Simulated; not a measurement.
# Geometry relaxation of Al₄N₄O (part 1 of 3)

System: Al₄N₄O (slab, 9 atoms in the cell).
Method: DFT PBE+D3(BJ), scalar-relativistic, plane waves, PAW, PAW set soft_1, spin-polarised.

The input holds or restrains some coordinates. Forces given for the steps count only the free coordinates. Figures and captions count atoms from 1; the log counts them from 0 in places.

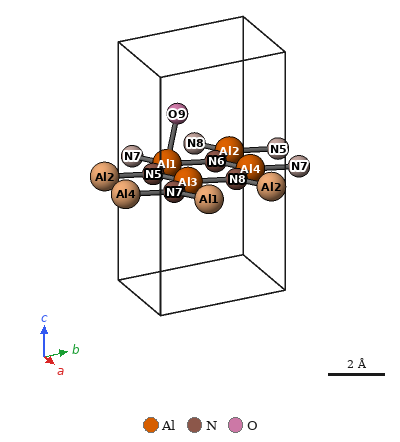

The input geometry (ball-and-stick view of the cell of the calculation, with the vacuum cut short, seen slightly off an axis; neighbours outside the cell are drawn fainter; atoms are numbered from 1 in the order of the input). An atom can appear more than once, as a periodic image. Near neighbours in the periodic cell (some may lie outside the picture): Al has 3 N at 1.80 Å and 1 O at 1.84 Å; Al has 3 N at 1.80 Å; N has 3 Al at 1.80 Å; O has 1 Al at 1.84 Å.

**Input file**
```yaml
crystal:
  lattice:
    - [6.2421699915, 1.0e-10, 0.0]
    - [-3.1210849958, 5.4058777873, 0.0]
    - [0.0, 0.0, 15.5]
  atoms:
    - { symbol: Al, position: [0.1666666667, 0.3333333333, 0.2580645161] }
    - { symbol: Al, position: [0.1666666667, 0.8333333333, 0.2580645161] }
    - { symbol: Al, position: [0.6666666667, 0.3333333333, 0.2580645161] }
    - { symbol: Al, position: [0.6666666667, 0.8333333333, 0.2580645161] }
    - { symbol: "N", position: [0.3333333333, 0.1666666667, 0.2580645161] }
    - { symbol: "N", position: [0.3333333333, 0.6666666667, 0.2580645161] }
    - { symbol: "N", position: [0.8333333333, 0.1666666667, 0.2580645161] }
    - { symbol: "N", position: [0.8333333333, 0.6666666667, 0.2580645161] }
    - { symbol: O, position: [0.1666666667, 0.4166666667, 0.3722111947], spin: 2.0 }
basis:
  ecutwfc: 420
kpoints:
  mp_grid: { grid: [6, 6, 1] }
hamiltonian:
  xc: pbe
  pseudopotentials: { kind: paw, paw: { folder: soft_1 } }
  dispersion: d3bj
scf:
  occupations: { method: gaussian, width: 0.05 }
output:
  forces: true
  eigenvalues: true
  populations: true
  write_density: true
  write_potential: true
  elf: true
  volumetric_format: npy
magnetization:
  spin_polarized: true
relax:
  adjacent_minimum: "off"
  f_tol: 0.025
  max_steps: 16
  constraints: [{ sites: [0, 1, 2, 3, 4, 5, 6, 7] }, { sites: [8], fix: xy }]
efield:
  axis: 3
  dipole_correction: true
  ramp_width: 0.04
```

Run on 1 thread of Intel Xeon (Sapphire Rapids), 32 GiB of memory available, shared host.

Launched with:
```bash
dft run input.yaml --threads 1 --pin off --max-ram 3072MiB --backend cpu --events-out ev --progress --plain --runs-dir out
```

**Output**
```
Engine: dft, x86_64-unknown-linux-gnu
Pseudopotentials: kind: paw
Pseudopotential: Al, paw, valence charge 3, recommended cutoff 420 eV (normal), [file]
Pseudopotential: N, paw, valence charge 5, recommended cutoff 420 eV (normal), [file]
Pseudopotential: O, paw, valence charge 6, recommended cutoff 420 eV (normal), [file]
Functional definition: PBE
  parameter kappa = 0.804
  parameter beta = 0.06672455060314922
  exchange = pbe_x(kappa = kappa, mu = beta*pi^2/3)
  correlation = pbe_c(beta = beta)
Crystal: 9 atoms, lattice volume = 523.038 Å³
Basis set: ecut = 420 eV, 10251 PW (Γ), exchange–correlation on 90×90×216 points (8 copies of the dense FFT grid, shifted against one another)
Bands: 29, of which v1, the nominal top of the filled ones, is band 19 counted from 1 (18 counted from 0)
Symmetry: 1 space group operations
k-points: 20 of 36 (time reversal used)
Non-local potential: Al, projectors of the file, l = 0: 2, l = 1: 2, l = 2: 1
Non-local potential: N, projectors of the file, l = 0: 2, l = 1: 2, l = 2: 1
Non-local potential: O, projectors of the file, l = 0: 2, l = 1: 2, l = 2: 1
PAW form: soft (Blöchl's): semilocal exchange-correlation on the pseudo side does not see the compensation charge
PAW one-centre angular grid: Al, 110 points (default); XC on 64 Gauss nodes
PAW one-centre angular grid: N, 110 points (default); XC on 64 Gauss nodes
PAW one-centre angular grid: O, 110 points (default); XC on 64 Gauss nodes
Initial density: superposition of atomic densities (neutral atoms: chi_scale 0, normalization atom)
Starting moments: Σ|m| = 2 μB on 1 of 9 sites
Initial wavefunctions: pseudopotential atomic-orbital guess
Functional: x = pbe(κ = 0.804, μ = 0.2195149727645171), c = pbe(β = 0.06672455060314922)
SCF iter   1: F=—  HF=-4271.370178 eV  |F-HF|=—  |Δ(HF+E_count)|=         —  Δρ=4.43e-2 (↑4.31e-2 ↓4.43e-2)  dr2=5.16e1  dr2_m=4.21e-1  M=2.000 μB ∫|m|=2.036 μB  β_m=0.30  ethr=3.10e-3  p=-0.000 e·Å  D=-7.60e-7 V/Å  ΔV_dip=0.00 eV  dr2_dipole=1.77e-3  V_vac-E_F(+/−)=9.59/9.59 eV  ⟨swp⟩=9.0  Hψ=7024  notcnv=0  defer=23
efield: sawtooth ramp at fractional position 0.7951 (placed from the atoms, in the widest stretch of the axis that holds none; the zero of the levels goes with the place), width 0.0400; the density the first Hamiltonian is built on has a dipole p = -0.000 e·Å; the dipole correction subtracts the counter field D = -7.60e-7 V/Å, which shifts the + side's vacuum level by +0.00 eV against the − side's; the planar-averaged density in the ramp window peaks in size at 1.8e-6 e/Å³
preconditioner: auto → Resta (q_TF=auto, 1.762 Å⁻¹)  ε∞=1.6  [insulator: Δε(μ)=0.796 eV  Ē_g=13.161 eV  σ=0.050 eV  W_gap=1.00  n_scr=50 (ndim 8)  ℏωp=9.9 eV  f_vac=0.641  D(μ)=0.00/eV (n_scr^D=0)  ε∞_Penn≈1.6  vacuum switching on, ρ_ref=1.3e-2 e/Å³]
spin=Collinear: Resta preconditioning applied to the charge; magnetization (m = ρ↑ − ρ↓) channel mixes plain (no charge-response kernel on spin).
SCF iter   2: F=—  HF=-4258.850030 eV  |F-HF|=—  |Δ(HF+E_count)|=    1.25e1  Δρ=3.75e-2 (↑1.25e-2 ↓3.75e-2)  dr2=1.28e1  dr2_m=1.54e0  M=1.121 μB ∫|m|=1.277 μB  β_m=0.30  ethr=3.10e-3  p=0.012 e·Å  D=4.17e-3 V/Å  ΔV_dip=-0.06 eV  dr2_dipole=7.22e-1  V_vac-E_F(+/−)=7.70/7.76 eV  ⟨swp⟩=4.0  Hψ=3360  notcnv=0  defer=118  κ⁻¹=1.0e0(r=1)
preconditioner: auto → LDOS  [metal: Δε(μ)=0.010 eV  Ē_g=11.437 eV  σ=0.050 eV  W_gap=0.11  n_scr=50 (ndim 8)  ℏωp=9.9 eV  f_vac=0.658  D(μ)=10.74/eV (n_scr^D=50)]
spin=Collinear: LDOS preconditioning applied to the charge; magnetization (m = ρ↑ − ρ↓) channel mixes plain (no charge-response kernel on spin).
SCF iter   3: F=—  HF=-4258.459603 eV  |F-HF|=—  |Δ(HF+E_count)|=   3.90e-1  Δρ=2.68e-2 (↑1.06e-2 ↓2.68e-2)  dr2=9.23e0  dr2_m=6.18e-1  M=1.356 μB ∫|m|=1.450 μB  β_m=0.30  ethr=3.10e-3  p=-0.038 e·Å  D=-1.30e-2 V/Å  ΔV_dip=0.20 eV  dr2_dipole=5.46e-1  V_vac-E_F(+/−)=7.76/7.56 eV  ⟨swp⟩=3.0  Hψ=2203  notcnv=0  defer=86  κ⁻¹=6.0e-3(r=2)
SCF iter   4: F=—  HF=-4257.015862 eV  |F-HF|=—  |Δ(HF+E_count)|=    1.44e0  Δρ=1.80e-2 (↑1.80e-2 ↓1.72e-2)  dr2=3.15e0  dr2_m=2.74e-1  M=2.000 μB ∫|m|=2.045 μB  β_m=1.00  ethr=3.10e-3  p=-0.268 e·Å  D=-9.26e-2 V/Å  ΔV_dip=1.44 eV  dr2_dipole=6.86e-3  V_vac-E_F(+/−)=6.77/5.33 eV  ⟨swp⟩=4.7  Hψ=2684  notcnv=0  defer=83  κ⁻¹=1.0e-3(r=3)
SCF iter   5: F=—  HF=-4256.902478 eV  |F-HF|=—  |Δ(HF+E_count)|=   1.13e-1  Δρ=8.06e-3 (↑5.95e-3 ↓8.06e-3)  dr2=5.30e-1  dr2_m=9.58e-2  M=2.000 μB ∫|m|=2.073 μB  β_m=0.30  ethr=3.10e-3  p=-0.243 e·Å  D=-8.39e-2 V/Å  ΔV_dip=1.30 eV  dr2_dipole=2.26e-2  V_vac-E_F(+/−)=6.58/5.27 eV  ⟨swp⟩=2.4  Hψ=2565  notcnv=0  defer=94  κ⁻¹=8.1e-4(r=4)
SCF iter   6: F=—  HF=-4257.055023 eV  |F-HF|=—  |Δ(HF+E_count)|=   1.53e-1  Δρ=8.28e-3 (↑2.60e-3 ↓8.28e-3)  dr2=6.40e-1  dr2_m=8.13e-2  M=2.000 μB ∫|m|=2.077 μB  β_m=0.30  ethr=1.40e-3  p=-0.252 e·Å  D=-8.71e-2 V/Å  ΔV_dip=1.35 eV  dr2_dipole=3.65e-2  V_vac-E_F(+/−)=6.58/5.23 eV  ⟨swp⟩=2.0  Hψ=1419  notcnv=0  defer=94  κ⁻¹=3.7e-4(r=5)
SCF iter   7: F=—  HF=-4257.047316 eV  |F-HF|=—  |Δ(HF+E_count)|=   7.71e-3  Δρ=3.49e-3 (↑1.20e-3 ↓3.49e-3)  dr2=1.10e-1  dr2_m=1.27e-2  M=2.000 μB ∫|m|=2.080 μB  β_m=1.00  ethr=1.40e-3  p=-0.302 e·Å  D=-1.05e-1 V/Å  ΔV_dip=1.62 eV  dr2_dipole=4.56e-3  V_vac-E_F(+/−)=6.41/4.79 eV  ⟨swp⟩=3.2  Hψ=1446  notcnv=0  defer=94  κ⁻¹=2.4e-5(r=6)
SCF iter   8: F=—  HF=-4257.060964 eV  |F-HF|=—  |Δ(HF+E_count)|=   1.36e-2  Δρ=2.44e-3 (↑1.78e-3 ↓2.44e-3)  dr2=1.19e-1  dr2_m=1.38e-3  M=2.000 μB ∫|m|=2.092 μB  β_m=0.30  ethr=2.88e-4  p=-0.304 e·Å  D=-1.05e-1 V/Å  ΔV_dip=1.63 eV  dr2_dipole=6.20e-3  V_vac-E_F(+/−)=6.47/4.85 eV  ⟨swp⟩=2.1  Hψ=1570  notcnv=0  defer=96  κ⁻¹=1.2e-5(r=7)
SCF iter   9: F=—  HF=-4257.057929 eV  |F-HF|=—  |Δ(HF+E_count)|=   3.04e-3  Δρ=1.37e-3 (↑1.37e-3 ↓6.68e-4)  dr2=1.68e-2  dr2_m=2.64e-3  M=2.000 μB ∫|m|=2.094 μB  β_m=1.00  ethr=2.88e-4  p=-0.315 e·Å  D=-1.09e-1 V/Å  ΔV_dip=1.69 eV  dr2_dipole=8.09e-4  V_vac-E_F(+/−)=6.46/4.77 eV  ⟨swp⟩=2.5  Hψ=1387  notcnv=0  defer=96  κ⁻¹=1.1e-5(r=8)
SCF iter  10: F=—  HF=-4257.066423 eV  |F-HF|=—  |Δ(HF+E_count)|=   8.49e-3  Δρ=2.15e-3 (↑4.83e-4 ↓2.15e-3)  dr2=2.53e-2  dr2_m=7.11e-3  M=2.000 μB ∫|m|=2.098 μB  β_m=1.00  ethr=4.41e-5  p=-0.326 e·Å  D=-1.13e-1 V/Å  ΔV_dip=1.75 eV  dr2_dipole=1.40e-3  V_vac-E_F(+/−)=6.45/4.71 eV  ⟨swp⟩=4.0  Hψ=2238  notcnv=0  defer=98  κ⁻¹=1.2e-5(r=8)
SCF iter  11: F=—  HF=-4257.070240 eV  |F-HF|=—  |Δ(HF+E_count)|=   3.82e-3  Δρ=1.73e-3 (↑7.13e-4 ↓1.73e-3)  dr2=4.44e-2  dr2_m=1.27e-3  M=2.000 μB ∫|m|=2.096 μB  β_m=1.00  ethr=4.41e-5  p=-0.321 e·Å  D=-1.11e-1 V/Å  ΔV_dip=1.72 eV  dr2_dipole=2.60e-3  V_vac-E_F(+/−)=6.43/4.70 eV  ⟨swp⟩=2.0  Hψ=2050  notcnv=0  defer=101  κ⁻¹=9.4e-7(r=8)
SCF iter  12: F=—  HF=-4257.074481 eV  |F-HF|=—  |Δ(HF+E_count)|=   4.24e-3  Δρ=2.05e-3 (↑1.23e-3 ↓2.05e-3)  dr2=8.10e-2  dr2_m=8.40e-4  M=2.000 μB ∫|m|=2.094 μB  β_m=1.20  ethr=4.41e-5  p=-0.324 e·Å  D=-1.12e-1 V/Å  ΔV_dip=1.74 eV  dr2_dipole=4.86e-3  V_vac-E_F(+/−)=6.41/4.67 eV  ⟨swp⟩=1.3  Hψ=1069  notcnv=0  defer=101
Mixer restart at iter 12: flushing history
spin-set hold released at iteration 12 (site moments contracting): the magnetisation degrees of freedom join the quasi-Newton model from the next iteration; the mixer history was flushed
SCF iter  13: F=—  HF=-4257.068032 eV  |F-HF|=—  |Δ(HF+E_count)|=   6.45e-3  Δρ=1.33e-3 (↑1.33e-3 ↓9.12e-4)  dr2=3.88e-2  dr2_m=2.45e-4  M=2.000 μB ∫|m|=2.093 μB  β_m=0.45  ethr=4.41e-5  p=-0.313 e·Å  D=-1.08e-1 V/Å  ΔV_dip=1.68 eV  dr2_dipole=2.16e-3  V_vac-E_F(+/−)=6.39/4.71 eV  ⟨swp⟩=2.3  Hψ=1551  notcnv=0  defer=101
density mixer auto → msr1: a metal under ldos (density of states about μ 0.55 of a free-electron gas's, 50 screened modes)
SCF iter  14: F=—  HF=-4257.063424 eV  |F-HF|=—  |Δ(HF+E_count)|=   4.61e-3  Δρ=9.57e-4 (↑9.57e-4 ↓9.54e-4)  dr2=6.69e-4  dr2_m=4.25e-3  M=2.000 μB ∫|m|=2.091 μB  β_m=0.73  ethr=4.41e-5  p=-0.300 e·Å  D=-1.04e-1 V/Å  ΔV_dip=1.61 eV  dr2_dipole=1.44e-6  V_vac-E_F(+/−)=6.39/4.78 eV  ⟨swp⟩=2.3  Hψ=1607  notcnv=0  defer=101
SCF iter  15: F=—  HF=-4257.068013 eV  |F-HF|=—  |Δ(HF+E_count)|=   4.59e-3  Δρ=7.69e-4 (↑2.65e-4 ↓7.69e-4)  dr2=3.48e-3  dr2_m=1.03e-3  M=2.000 μB ∫|m|=2.094 μB  β_m=0.68  ethr=1.76e-6  p=-0.301 e·Å  D=-1.04e-1 V/Å  ΔV_dip=1.61 eV  dr2_dipole=2.19e-4  V_vac-E_F(+/−)=6.41/4.80 eV  ⟨swp⟩=2.3  Hψ=2293  notcnv=0  defer=105
SCF iter  16: F=—  HF=-4257.068052 eV  |F-HF|=—  |Δ(HF+E_count)|=   3.91e-5  Δρ=8.76e-5 (↑4.00e-5 ↓8.76e-5)  dr2=1.76e-5  dr2_m=1.52e-5  M=2.000 μB ∫|m|=2.096 μB  β_m=0.79  ethr=1.76e-6  p=-0.309 e·Å  D=-1.07e-1 V/Å  ΔV_dip=1.65 eV  dr2_dipole=2.01e-8  V_vac-E_F(+/−)=6.43/4.77 eV  ⟨swp⟩=2.8  Hψ=2125  notcnv=0  defer=105
SCF iter  17: F=—  HF=-4257.068090 eV  |F-HF|=—  |Δ(HF+E_count)|=   3.81e-5  Δρ=4.41e-5 (↑2.04e-5 ↓4.41e-5)  dr2=6.80e-6  dr2_m=3.61e-6  M=2.000 μB ∫|m|=2.096 μB  β_m=0.89  ethr=4.11e-8  p=-0.308 e·Å  D=-1.07e-1 V/Å  ΔV_dip=1.65 eV  dr2_dipole=1.53e-7  V_vac-E_F(+/−)=6.43/4.78 eV  ⟨swp⟩=25.7  Hψ=13164  notcnv=0
SCF iter  18: F=-4257.068096 eV  HF=-4257.068100 eV  |F-HF|=3.47e-6  |Δ(HF+E_count)|=   9.46e-6  Δρ=2.54e-5 (↑1.48e-5 ↓2.54e-5)  dr2=6.72e-6  dr2_m=7.07e-7  M=2.000 μB ∫|m|=2.097 μB  ethr=1.79e-8  p=-0.309 e·Å  D=-1.07e-1 V/Å  ΔV_dip=1.66 eV  dr2_dipole=2.50e-7  V_vac-E_F(+/−)=6.43/4.77 eV  ⟨swp⟩=17.9  Hψ=10478  notcnv=0
SCF 1 converged in 18 iterations: F = -4257.068096 eV  dr2 = 6.72e-6
  greatest PAW one-centre occupation: 0.888 electrons in one spin orbital (limit 2), on the O atom at site 8 (counted from 0), in its partial waves of l = 0
relax step   1: F+E_penalty+E_count = -4257.06809619 eV  Δ(F+E_penalty+E_count) = +0.000e0 eV  max|allowed force component| = 4.528e-1 eV/Å  Δτ_max = 0.0000 Å  (18 SCF iters, dr2 threshold 1.56e-5 eV, accepted)
Initial density: handed on by an earlier stage of this run
Starting moments: Σ|m| = 2 μB on 1 of 9 sites; this step starts from the density that it was given
Initial wavefunctions: those handed on with the density
iter 1 solved again at ethr=6.91e-6 eV; its pass at ethr=3.10e-3 eV (dr2=2.63e-3 eV) is discarded
```

The PBE+D3(BJ) relaxation behind this (9 atoms in its input) needed 2.9 min of wall time on one thread of Intel Xeon Platinum 8488C (Sapphire Rapids). The machine was shared, and the program was a development build.
